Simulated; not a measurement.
## Nudged elastic band, with input and output: C$_{2}$H$_{4}$AlNO

System: C$_{2}$H$_{4}$AlNO.
Method: RKS PBE0-D4/6-31G.

It belongs to a series of runs on one base structure; here: band between the two ends. Figures and captions count atoms from 1; the log counts them from 0 in places.

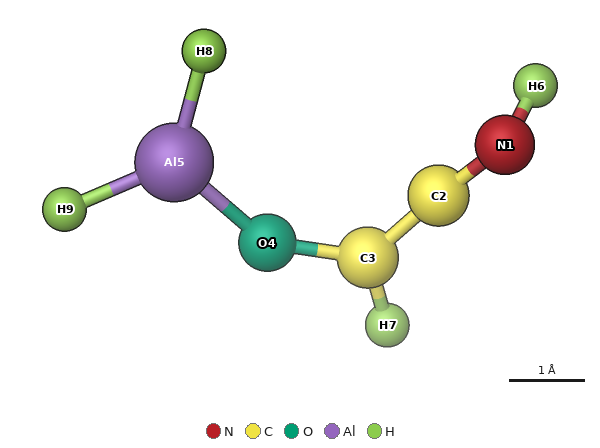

The input geometry (ball-and-stick view, seen at a tilt; atoms are numbered from 1 in the order of the input). Sticks mark near contacts. Bond lengths as drawn: Al–H 1.59 to 1.60 Å, Al–O 1.73 Å, C–C 1.32 Å, C–H 1.08 Å, C–N 1.24 Å, C–O 1.37 Å and H–N 1.03 Å.

The input:
```yaml
crystal:
  periodic: [false, false, false]
  atoms:
    - { symbol: "N", position_ang: [0.469084, 2.173717, -1.111444] }
    - { symbol: C, position_ang: [0.714857, 0.983188, -0.873126] }
    - { symbol: C, position_ang: [1.081523, -0.221878, -0.469934] }
    - { symbol: O, position_ang: [0.375353, -0.991904, 0.413563] }
    - { symbol: Al, position_ang: [-1.076693, -1.175269, 1.340582] }
    - { symbol: H, position_ang: [-0.117738, 2.416909, -1.91725] }
    - { symbol: H, position_ang: [1.990012, -0.672294, -0.850214] }
    - { symbol: H, position_ang: [-2.26465, -0.116354, 1.141849] }
    - { symbol: H, position_ang: [-1.083247, -2.442315, 2.308974] }
basis:
  gaussian: { orbitals: "6-31G" }
hamiltonian:
  xc: pbe0
  dispersion: d4
neb:
  order_check: false
  images: 5
  f_tol: 0.05
  max_iterations: 60
  initial_path: idpp
  final_atoms:
    - { symbol: "N", position_ang: [0.92600871, 2.42676659, -1.33399968] }
    - { symbol: C, position_ang: [0.69392242, 1.26723584, -0.97340788] }
    - { symbol: C, position_ang: [0.57532719, 0.04265107, -0.48960458] }
    - { symbol: O, position_ang: [-0.36106764, -0.27766115, 0.45314727] }
    - { symbol: Al, position_ang: [-0.96289577, -1.51991987, 1.49397627] }
    - { symbol: H, position_ang: [0.44434729, 2.81149011, -2.15341804] }
    - { symbol: H, position_ang: [1.22694372, -0.74445808, -0.85870644] }
    - { symbol: H, position_ang: [-0.25894367, -2.96083148, 1.43467052] }
    - { symbol: H, position_ang: [-2.19514125, -1.09147303, 2.41034256] }
```

Run on 1 thread of Arm Neoverse V1, 24 GiB of memory available, shared host.

Launched with:
```bash
dft run input.yaml --threads 1 --pin off --max-ram 2048MiB --backend cpu --events-out ev --progress --plain --runs-dir out
```

The program's output:
```
Engine: dft, aarch64-unknown-linux-gnu
Functional definition: PBE0
  parameter a = 0.25
  parameter kappa = 0.804
  parameter beta = 0.06672455060314922
  exchange = (1 - a)*pbe_x(kappa = kappa, mu = beta*pi^2/3) + a*exact_x
  correlation = pbe_c(beta = beta)
797 factors; integrals over basis functions are off by at most 1.7e-4 eV
mean field evaluation 1: about -12253.9169 eV, gradient 5.1e1 eV
mean field evaluation 2: about -12239.6603 eV, gradient 9.6e1 eV
mean field evaluation 4: about -12259.1703 eV, gradient 6.3e0 eV
mean field evaluation 8: about -12259.2564 eV, gradient 2.9e-1 eV
mean field evaluation 16: about -12259.2567 eV, gradient 1.9e-5 eV
mean field -12259.25665737 eV, -450.5193725356 hartree, gradient 1.9e-5 eV, S^2 0.000000; 0 other end points of the search recorded, 0 dependent functions left out
the calculation of the forces begins
reference -12259.25668963 eV, -450.5193737213 hartree; 22, 22 occupied and 35, 35 virtual orbitals, 797 factors
797 factors; integrals over basis functions are off by at most 1.7e-4 eV
mean field evaluation 32: about -12259.2615 eV, gradient 3.1e-5 eV
mean field -12259.26153382 eV, -450.5195517419 hartree, gradient 3.1e-5 eV, S^2 0.000000; 0 other end points of the search recorded, 0 dependent functions left out
[... from here on the field's lines of each further geometry are left out, up to the last ...]
NEB iter   1: max|band force component| = 3.285e-1 eV/Å  barrier→ = 0.1217 eV  barrier← = 0.1200 eV  CI = image 3  Δτ_max = 0.1969 Å  (187 SCF iters)
NEB iter   2: max|band force component| = 9.976e-1 eV/Å  barrier→ = 0.2043 eV  barrier← = 0.2026 eV  CI = image 4  Δτ_max = 0.0993 Å  (155 SCF iters)
NEB iter   3: max|band force component| = 3.082e-1 eV/Å  barrier→ = 0.1006 eV  barrier← = 0.0988 eV  CI = image 3  Δτ_max = 0.0403 Å  (155 SCF iters)
NEB iter   4: max|band force component| = 2.225e-1 eV/Å  barrier→ = 0.0966 eV  barrier← = 0.0949 eV  CI = image 3  Δτ_max = 0.0294 Å  (156 SCF iters)
NEB iter   5: max|band force component| = 1.991e-1 eV/Å  barrier→ = 0.0944 eV  barrier← = 0.0927 eV  CI = image 3  Δτ_max = 0.0275 Å  (129 SCF iters)
NEB iter   6: max|band force component| = 1.584e-1 eV/Å  barrier→ = 0.0936 eV  barrier← = 0.0919 eV  CI = image 3  Δτ_max = 0.0144 Å  (155 SCF iters)
NEB iter   7: max|band force component| = 1.053e-1 eV/Å  barrier→ = 0.0930 eV  barrier← = 0.0912 eV  CI = image 3  Δτ_max = 0.0177 Å  (132 SCF iters)
NEB iter   8: max|band force component| = 6.233e-2 eV/Å  barrier→ = 0.0926 eV  barrier← = 0.0908 eV  CI = image 3  Δτ_max = 0.0178 Å  (152 SCF iters)
the calculation of the forces begins
reference -12259.24077503 eV, -450.5187888704 hartree; 22, 22 occupied and 35, 35 virtual orbitals, 797 factors
797 factors; integrals over basis functions are off by at most 2.0e-4 eV
mean field -12259.16931582 eV, -450.5161627932 hartree, gradient 1.1e-5 eV, S^2 0.000000; 1 other end points of the search recorded, 0 dependent functions left out
the calculation of the forces begins
reference -12259.16934898 eV, -450.5161640115 hartree; 22, 22 occupied and 35, 35 virtual orbitals, 797 factors
NEB iter   9: max|band force component| = 3.422e-2 eV/Å  barrier→ = 0.0924 eV  barrier← = 0.0907 eV  CI = image 3  Δτ_max = 0.0000 Å  (274 SCF iters)
```

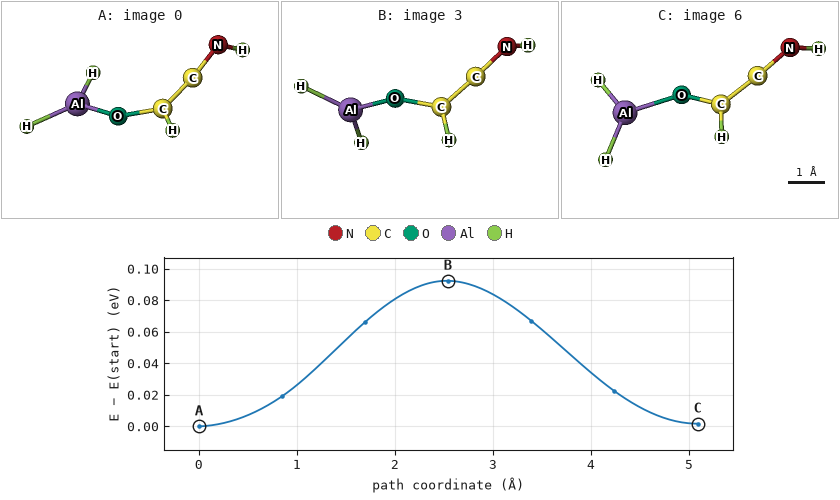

Images of the last band (counted from 0; ball-and-stick, seen at a tilt) above the energy along the path; the line is a cubic interpolation that uses the forces. The highest image is number 3, 0.092 eV above the start and 0.091 eV above the end (the climbing image); the end lies 0.002 eV above the start. The path is 5.09 Å long. The band converged in 9 iterations.

```
Total energy: -12259.30270088 eV, -450.5210646037 hartree
Atom 0 at     1.420634     2.362534    -0.400647 Å, force     0.008284     0.005516     0.001045 eV/Å
Atom 1 at     1.021580     1.196801    -0.533314 Å, force     0.010561     0.001244     0.009911 eV/Å
Atom 2 at     0.751570    -0.091917    -0.630808 Å, force    -0.015833    -0.024903     0.007034 eV/Å
Atom 3 at     0.167753    -0.818568     0.379153 Å, force    -0.009075     0.014277    -0.005804 eV/Å
Atom 4 at    -1.301362    -1.526315     0.959200 Å, force     0.010807    -0.005606    -0.002610 eV/Å
Atom 5 at     0.812388     3.136824    -0.690311 Å, force    -0.008301    -0.003511    -0.005156 eV/Å
Atom 6 at     1.021356    -0.634458    -1.530774 Å, force     0.005873     0.009122    -0.007278 eV/Å
Atom 7 at    -2.645822    -1.340365     0.101973 Å, force    -0.001426     0.002184     0.001275 eV/Å
Atom 8 at    -1.159596    -2.330735     2.328529 Å, force    -0.000889     0.001678     0.001584 eV/Å
Dipole moment:    -0.523465    -0.038333    -0.255073 e Å
this run last wrote the band of iteration 9 to [file]
```

The last band as extended XYZ (Å, eV, eV/Å):
```
9
Properties=species:S:1:pos:R:3:forces:R:3 image=0 energy=-12259.39510
N     0.4691    2.1737   -1.1114    0.0022  -0.0061   0.0097
C     0.7149    0.9832   -0.8731    0.0003   0.0033  -0.0060
C     1.0815   -0.2219   -0.4699   -0.0029  -0.0071   0.0043
O     0.3754   -0.9919    0.4136   -0.0108   0.0016   0.0039
Al   -1.0767   -1.1753    1.3406    0.0011   0.0007   0.0041
H    -0.1177    2.4169   -1.9172   -0.0010  -0.0007  -0.0052
H     1.9900   -0.6723   -0.8502    0.0081   0.0081  -0.0072
H    -2.2647   -0.1164    1.1418    0.0029   0.0007  -0.0017
H    -1.0832   -2.4423    2.3090    0.0000  -0.0006  -0.0019
9
Properties=species:S:1:pos:R:3:forces:R:3 image=1 energy=-12259.37608
N     0.7521    2.2938   -0.7986    0.0178   0.0316   0.0273
C     0.8002    1.0567   -0.7502   -0.0314  -0.0285  -0.0282
C     1.0041   -0.2356   -0.5579    0.0189   0.0137   0.0332
O     0.3272   -0.9979    0.3553   -0.0211  -0.0107  -0.0166
Al   -1.1534   -1.2889    1.2040    0.0285   0.0009  -0.0070
H     0.1151    2.7520   -1.4593   -0.0207  -0.0221  -0.0149
H     1.7624   -0.7565   -1.1301    0.0104  -0.0046   0.0064
H    -2.4713   -0.4935    0.7542    0.0050   0.0287   0.0096
H    -1.0480   -2.3763    2.3656   -0.0075  -0.0090  -0.0099
9
Properties=species:S:1:pos:R:3:forces:R:3 image=2 energy=-12259.32903
N     1.0948    2.3582   -0.5632    0.0193   0.0162   0.0170
C     0.9115    1.1340   -0.6332   -0.0326  -0.0048  -0.0057
C     0.8931   -0.1867   -0.6074    0.0142  -0.0358   0.0325
O     0.2552   -0.9295    0.3532   -0.0155   0.0060  -0.0351
Al   -1.2415   -1.4082    1.0744    0.0183   0.0017   0.0063
H     0.4539    2.9933   -1.0517   -0.0268  -0.0167  -0.0145
H     1.4318   -0.7515   -1.3597    0.0281   0.0073  -0.0021
H    -2.6162   -0.9180    0.4084   -0.0019   0.0348   0.0111
H    -1.0942   -2.3377    2.3621   -0.0031  -0.0086  -0.0094
9
Properties=species:S:1:pos:R:3:forces:R:3 image=3 energy=-12259.30267
N     1.4206    2.3625   -0.4006    0.0083   0.0055   0.0010
C     1.0216    1.1968   -0.5333    0.0106   0.0012   0.0099
C     0.7516   -0.0919   -0.6308   -0.0158  -0.0249   0.0070
O     0.1678   -0.8186    0.3792   -0.0091   0.0143  -0.0058
Al   -1.3014   -1.5263    0.9592    0.0108  -0.0056  -0.0026
H     0.8124    3.1368   -0.6903   -0.0083  -0.0035  -0.0052
H     1.0214   -0.6345   -1.5308    0.0059   0.0091  -0.0073
H    -2.6458   -1.3404    0.1020   -0.0014   0.0022   0.0013
H    -1.1596   -2.3307    2.3285   -0.0009   0.0017   0.0016
9
Properties=species:S:1:pos:R:3:forces:R:3 image=4 energy=-12259.32792
N     1.7022    2.3063   -0.2995    0.0237   0.0023  -0.0028
C     1.1003    1.2376   -0.4646    0.0158  -0.0004   0.0114
C     0.5825    0.0358   -0.6419   -0.0298  -0.0135  -0.0066
O     0.0334   -0.6908    0.3843   -0.0021   0.0198   0.0089
Al   -1.3319   -1.6384    0.8668    0.0015  -0.0060  -0.0006
H     1.1922    3.1915   -0.3948    0.0024   0.0006   0.0014
H     0.5918   -0.4125   -1.6306   -0.0164   0.0167  -0.0076
H    -2.5776   -1.7551   -0.1385    0.0073  -0.0301  -0.0127
H    -1.2043   -2.3206    2.3018   -0.0024   0.0107   0.0087
9
Properties=species:S:1:pos:R:3:forces:R:3 image=5 energy=-12259.37261
N     1.9208    2.1909   -0.2504    0.0352   0.0101  -0.0059
C     1.1296    1.2585   -0.4314   -0.0173  -0.0114   0.0176
C     0.3926    0.1850   -0.6566    0.0074  -0.0243  -0.0263
O    -0.1210   -0.5742    0.3582   -0.0096   0.0205   0.0284
Al   -1.3285   -1.7286    0.8019   -0.0036  -0.0055  -0.0148
H     1.5649    3.1478   -0.1537    0.0033   0.0020   0.0015
H     0.1813   -0.1140   -1.6793   -0.0259   0.0238  -0.0013
H    -2.4089   -2.1501   -0.3074    0.0120  -0.0267  -0.0067
H    -1.2423   -2.2614    2.3017   -0.0015   0.0116   0.0074
9
Properties=species:S:1:pos:R:3:forces:R:3 image=6 energy=-12259.39335
N     0.5279    2.7052   -0.9577    0.0014  -0.0033   0.0015
C     0.4454    1.4826   -0.7942    0.0006   0.0032  -0.0001
C     0.4972    0.1870   -0.5362   -0.0008   0.0003  -0.0004
O    -0.2711   -0.3907    0.4355   -0.0009  -0.0020   0.0014
Al   -0.6185   -1.8522    1.2911   -0.0001   0.0012   0.0001
H    -0.0920    3.1726   -1.6277   -0.0011   0.0001  -0.0015
H     1.1558   -0.4495   -1.1206    0.0007   0.0009  -0.0006
H     0.1889   -3.1770    0.8809    0.0001  -0.0005  -0.0003
H    -1.7452   -1.7241    2.4118    0.0002   0.0000   0.0000
```

Summary:

| quantity | value |
| --- | --- |
| outcome | converged |
| highest image above the start | 0.092 eV |
| highest image above the end | 0.091 eV |
| wall time | 2.3 min |
| peak memory | 0.13 GiB |

Notes:

Whether the highest image is a saddle point, and of what order, was not checked.
